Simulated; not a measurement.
Geometry relaxation of Hf (part 1 of 2)

The run: geometry relaxation of Hf (P6₃/mmc, 2 atoms in the cell). Method and program: DFT, PBE, PAW with the program's default frozen-core files, scalar-relativistic, no spin polarisation.

Its volume is 0.50 times that of the source entry. It belongs to a series of runs on one base structure; here: shape and atoms relaxed at 0.5 of the volume. Figures and captions count atoms from 1; the log counts them from 0 in places.

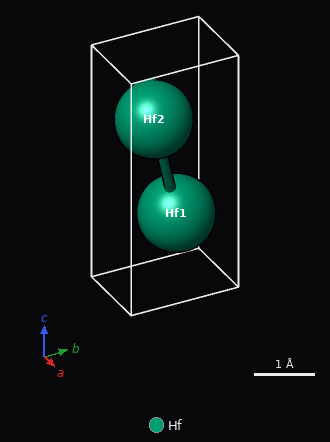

**Figure 1.** The input geometry (ball-and-stick view of the cell of the calculation, seen slightly off an axis; atoms are numbered from 1 in the order of the input). Near neighbours in the crystal (not all of them lie inside the picture): Hf has 12 Hf at 2.49 to 2.54 Å.

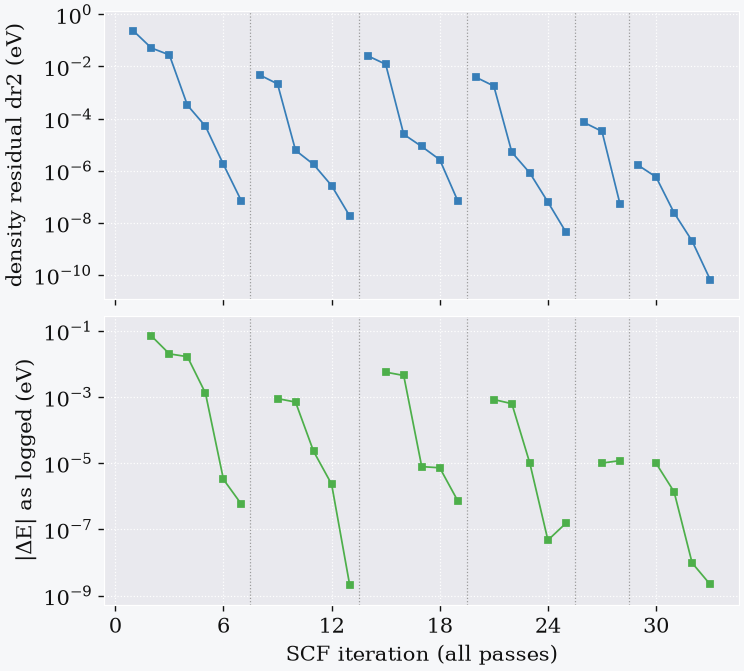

**Figure 2.** Convergence of the self-consistent field: density residual dr2 and size of the energy change against the SCF iteration. The dotted lines part the SCF passes of the relaxation: geometry steps, rejected trials and re-solves on a re-selected basis. The 6 passes take 3 to 7 iterations each, 33 in all.

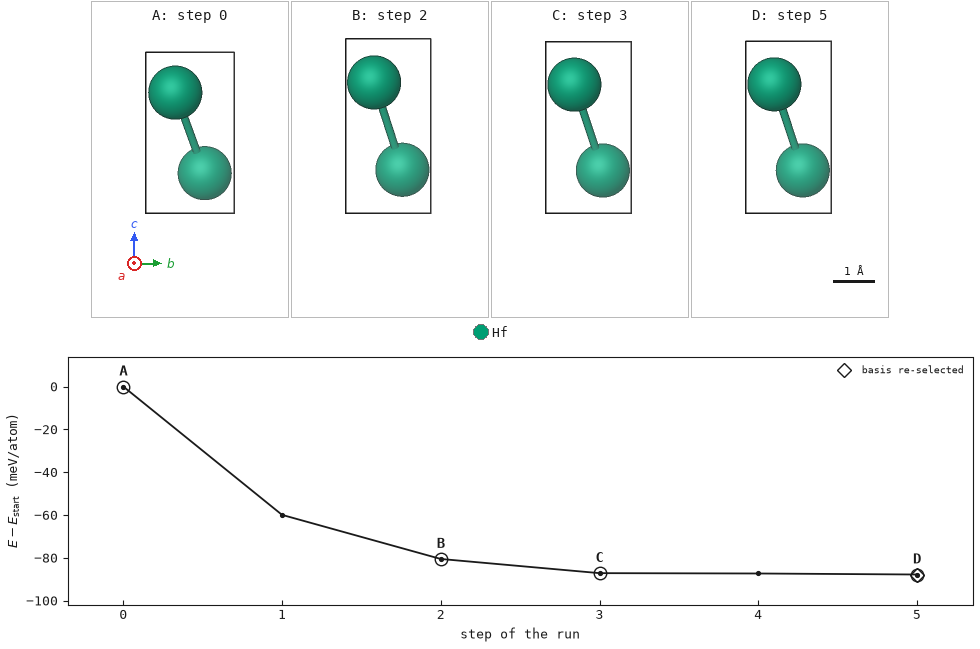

**Figure 3.** Frames of the relaxation (ball-and-stick view of the cell of the calculation, along the a axis) above the curves, on which the letters mark them (the first geometry is step 0 here and step 1 in the log).

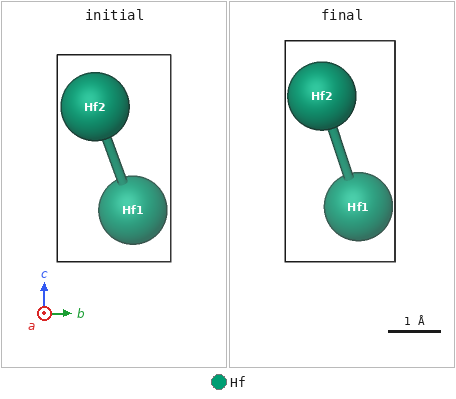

**Figure 4.** Before (left) and after (right) the relaxation, at one scale (ball-and-stick view of the cell of the calculation, along the a axis). The atoms keep their places relative to the cell (all moves are under 0.005 Å). The drawn cell changes at constant volume: a = b 2.543 → 2.461 Å (−3.3 %), c 4.020 → 4.295 Å (+6.8 %). Among the contacts that change: Hf1–Hf2 2.489 → 2.575 Å, Hf1–Hf1 2.543 → 2.461 Å. The space group stays P6_3/mmc (No. 194). After 4 geometry steps the energy has fallen by 87.3 meV per atom. All forces vanish by symmetry, so only the cell relaxes. The pressure goes from 243.60 to 239.77 GPa. A last SCF at the same geometry on a re-selected plane-wave basis shifts the energy by −0.5 meV per atom. (Atoms are counted from 1 in the order of the input.)

The input that produced these results follows, with the program's output.

The input:
```yaml
crystal:
  lattice:
    - [2.5433466294, 0.0, 0.0]
    - [-1.2716733147, 2.2026027917, 0.0]
    - [0.0, 0.0, 4.0200976914]
  atoms:
    - { symbol: Hf, position: [0.3333333333, 0.6666666667, 0.25] }
    - { symbol: Hf, position: [0.6666666667, 0.3333333333, 0.75] }
kpoints:
  mp_grid: { grid: [14, 14, 8] }
scf:
  occupations: { method: fermi_dirac, width: 0.05 }
hamiltonian:
  xc: pbe
  pseudopotentials: { kind: paw }
output:
  forces: true
  stress: true
relax:
  f_tol: 0.005
  max_steps: 30
  cell: { stress_tol: 0.53, fix: [volume] }
```

Launch command:
```bash
dft run input.yaml --threads 1 --pin off --max-ram 2048MiB --backend cpu --events-out ev --progress --plain --runs-dir out
```

What the program printed:
```
Engine: dft, x86_64-unknown-linux-gnu
Pseudopotentials: kind: paw
Pseudopotential: Hf, paw, valence charge 26, recommended cutoff 420 eV (normal), Hf.paw
Functional definition: PBE
  parameter kappa = 0.804
  parameter beta = 0.06672455060314922
  exchange = pbe_x(kappa = kappa, mu = beta*pi^2/3)
  correlation = pbe_c(beta = beta)
Crystal: 2 atoms, lattice volume = 22.521 Å³
Basis set: ecut = 420 eV, 439 PW (Γ), exchange–correlation on 36×36×54 points (8 copies of the dense FFT grid, shifted against one another)
Bands: 32, of which v1, the nominal top of the filled ones, is band 26 counted from 1 (25 counted from 0)
Symmetry: 24 space group operations
Space group: P63/mmc (ITA 194), of the structure as read, at distance tolerance 2.8e-5 Å
k-points: 120 of 1568
Non-local potential: Hf, projectors of the file, l = 0: 3, l = 1: 2, l = 2: 2, l = 3: 3
PAW form: soft (Blöchl's): semilocal exchange-correlation on the pseudo side does not see the compensation charge
PAW one-centre angular grid: Hf, 590 points (default); XC on 64 Gauss nodes
Initial density: superposition of atomic densities (neutral atoms: chi_scale 0, normalization atom), corrected by the library's trained network
Initial wavefunctions: pseudopotential atomic-orbital guess
Functional: x = pbe(κ = 0.804, μ = 0.2195149727645171), c = pbe(β = 0.06672455060314922)
SCF iter   1: F=—  HF=-31432.764088 eV  |F-HF|=—  |Δ(HF+E_count)|=         —  Δρ=4.25e-2  dr2=2.34e-1  ethr=1.77e-3  ⟨swp⟩=6.0  Hψ=15962  notcnv=0  defer=1
preconditioner: auto → Kerker (q_TF=auto, 3.137 Å⁻¹)  [metal: Δε(μ)=0.035 eV  Ē_g=19.355 eV  σ=0.050 eV  W_gap=0.17  n_scr=10 (ndim 8)  ℏωp=54.2 eV  f_vac=0.000  D(μ)=1.25/eV (n_scr^D=10)]
SCF iter   2: F=—  HF=-31432.693732 eV  |F-HF|=—  |Δ(HF+E_count)|=   7.04e-2  Δρ=1.98e-2  dr2=5.13e-2  ethr=4.50e-4  ⟨swp⟩=2.4  Hψ=7707  notcnv=0  defer=111
SCF iter   3: F=—  HF=-31432.673506 eV  |F-HF|=—  |Δ(HF+E_count)|=   2.02e-2  Δρ=1.41e-2  dr2=2.78e-2  ethr=9.87e-5  ⟨swp⟩=2.1  Hψ=6664  notcnv=0  defer=111
SCF iter   4: F=—  HF=-31432.656923 eV  |F-HF|=—  |Δ(HF+E_count)|=   1.66e-2  Δρ=1.60e-3  dr2=3.27e-4  ethr=5.34e-5  ⟨swp⟩=2.2  Hψ=7530  notcnv=0  defer=111
SCF iter   5: F=—  HF=-31432.658242 eV  |F-HF|=—  |Δ(HF+E_count)|=   1.32e-3  Δρ=6.08e-4  dr2=5.12e-5  ethr=6.29e-7  ⟨swp⟩=3.0  Hψ=7559  notcnv=0  defer=111
SCF iter   6: F=—  HF=-31432.658239 eV  |F-HF|=—  |Δ(HF+E_count)|=   3.25e-6  Δρ=1.12e-4  dr2=1.75e-6  ethr=9.85e-8  ⟨swp⟩=2.7  Hψ=7239  notcnv=0  defer=111
SCF iter   7: F=-31432.658240 eV  HF=-31432.658240 eV  |F-HF|=8.50e-8  |Δ(HF+E_count)|=   5.73e-7  Δρ=2.16e-5  dr2=6.82e-8  ethr=1.92e-10  ⟨swp⟩=7.3  Hψ=26637  notcnv=0
SCF 1 converged in 7 iterations: F = -31432.658240 eV  dr2 = 6.82e-8
  Residual-converged pass: ⟨swp⟩=1.1  Hψ=4327  notcnv=0  max |occ|·‖R‖ = 4.7e-6 eV (tolerance 6.7e-6 eV)  dr2=6.82e-8  dr2_onsite=4.73e-8  max |Δocc| = 4.3e-9
  greatest PAW one-centre occupation: 0.998 electrons in one spin orbital (limit 2), on the Hf atom at site 1 (counted from 0), in its partial waves of l = 0
relax step   1: F+E_penalty+E_count = -31432.65823953 eV  Δ(F+E_penalty+E_count) = +0.000e0 eV  max|allowed force component| = 1.480e-16 eV/Å  Δτ_max = 0.0000 Å  P = +243.596 GPa  Ω = 22.521 Å³  fix = [volume]  reactions: volume +243.596 GPa  (7 SCF iters, dr2 threshold 1.00e-7 eV, accepted)
Basis set: ecut = 420 eV, 427 PW (Γ), exchange–correlation on 36×36×54 points (8 copies of the dense FFT grid, shifted against one another)
Initial density: handed on by an earlier stage of this run
Initial wavefunctions: those handed on with the density
iter 1 solved again at ethr=8.84e-6 eV; its pass at ethr=3.10e-3 eV (dr2=4.60e-3 eV) is discarded
SCF iter   1: F=—  HF=-31432.779676 eV  |F-HF|=—  |Δ(HF+E_count)|=         —  Δρ=5.74e-3  dr2=4.77e-3  ethr=8.84e-6  ⟨swp⟩=2.0  Hψ=22991  notcnv=0
preconditioner: auto → Kerker (q_TF=auto, 3.137 Å⁻¹)  [metal: Δε(μ)=0.002 eV  Ē_g=19.734 eV  σ=0.050 eV  W_gap=0.01  n_scr=10 (ndim 8)  ℏωp=54.2 eV  f_vac=0.000  D(μ)=1.60/eV (n_scr^D=22)]
SCF iter   2: F=—  HF=-31432.778777 eV  |F-HF|=—  |Δ(HF+E_count)|=   8.99e-4  Δρ=3.71e-3  dr2=2.15e-3  ethr=8.84e-6  ⟨swp⟩=1.0  Hψ=3842  notcnv=0
SCF iter   3: F=—  HF=-31432.778071 eV  |F-HF|=—  |Δ(HF+E_count)|=   7.05e-4  Δρ=3.19e-4  dr2=6.06e-6  ethr=4.13e-6  ⟨swp⟩=2.0  Hψ=4374  notcnv=0
SCF iter   4: F=—  HF=-31432.778094 eV  |F-HF|=—  |Δ(HF+E_count)|=   2.29e-5  Δρ=1.59e-4  dr2=1.75e-6  ethr=1.17e-8  ⟨swp⟩=3.5  Hψ=9052  notcnv=0
SCF iter   5: F=—  HF=-31432.778092 eV  |F-HF|=—  |Δ(HF+E_count)|=   2.33e-6  Δρ=5.95e-5  dr2=2.69e-7  ethr=3.36e-9  ⟨swp⟩=3.2  Hψ=8416  notcnv=0
SCF iter   6: F=-31432.778092 eV  HF=-31432.778092 eV  |F-HF|=1.07e-8  |Δ(HF+E_count)|=   2.14e-9  Δρ=1.34e-5  dr2=1.86e-8  ethr=3.85e-10  ⟨swp⟩=5.4  Hψ=16785  notcnv=0
SCF 2 converged in 6 iterations: F = -31432.778092 eV  dr2 = 1.86e-8
relax step   2: F+E_penalty+E_count = -31432.77809200 eV  Δ(F+E_penalty+E_count) = -1.199e-1 eV  max|allowed force component| = 1.758e-16 eV/Å  Δτ_max = 0.0000 Å  P = +241.853 GPa  Ω = 22.521 Å³  energy of the carried Pulay correction = +7.271e-5 eV  fix = [volume]  reactions: volume +241.853 GPa  (6 SCF iters, dr2 threshold 2.00e-7 eV, accepted)
Basis set: ecut = 420 eV, 417 PW (Γ), exchange–correlation on 36×36×54 points (8 copies of the dense FFT grid, shifted against one another)
iter 1 solved again at ethr=4.69e-5 eV; its pass at ethr=3.10e-3 eV (dr2=2.44e-2 eV) is discarded
SCF iter   1: F=—  HF=-31432.829437 eV  |F-HF|=—  |Δ(HF+E_count)|=         —  Δρ=1.15e-2  dr2=2.58e-2  ethr=4.69e-5  ⟨swp⟩=2.0  Hψ=23612  notcnv=0
preconditioner: auto → Kerker (q_TF=auto, 3.137 Å⁻¹)  [metal: Δε(μ)=0.090 eV  Ē_g=19.791 eV  σ=0.050 eV  W_gap=0.42  n_scr=10 (ndim 8)  ℏωp=54.2 eV  f_vac=0.000  D(μ)=0.70/eV (n_scr^D=2)]
SCF iter   2: F=—  HF=-31432.823773 eV  |F-HF|=—  |Δ(HF+E_count)|=   5.66e-3  Δρ=7.73e-3  dr2=1.22e-2  ethr=4.69e-5  ⟨swp⟩=1.0  Hψ=3840  notcnv=0
SCF iter   3: F=—  HF=-31432.819283 eV  |F-HF|=—  |Δ(HF+E_count)|=   4.49e-3  Δρ=6.42e-4  dr2=2.50e-5  ethr=2.35e-5  ⟨swp⟩=2.0  Hψ=7432  notcnv=0
SCF iter   4: F=—  HF=-31432.819291 eV  |F-HF|=—  |Δ(HF+E_count)|=   7.91e-6  Δρ=2.58e-4  dr2=8.52e-6  ethr=4.81e-8  ⟨swp⟩=3.9  Hψ=10218  notcnv=0
SCF iter   5: F=—  HF=-31432.819283 eV  |F-HF|=—  |Δ(HF+E_count)|=   7.28e-6  Δρ=1.39e-4  dr2=2.66e-6  ethr=1.64e-8  ⟨swp⟩=3.4  Hψ=8268  notcnv=0
SCF iter   6: F=-31432.819283 eV  HF=-31432.819283 eV  |F-HF|=1.06e-8  |Δ(HF+E_count)|=   7.30e-7  Δρ=2.75e-5  dr2=6.95e-8  ethr=3.85e-10  ⟨swp⟩=5.0  Hψ=20087  notcnv=0
SCF 3 converged in 6 iterations: F = -31432.819283 eV  dr2 = 6.95e-8
```

The run behind this (2 atoms in its input) needed 18 s of wall time on one thread of Intel Xeon Platinum 8488C (Sapphire Rapids), with a peak memory of 0.43 GiB. The host was shared, and the program was a development build.
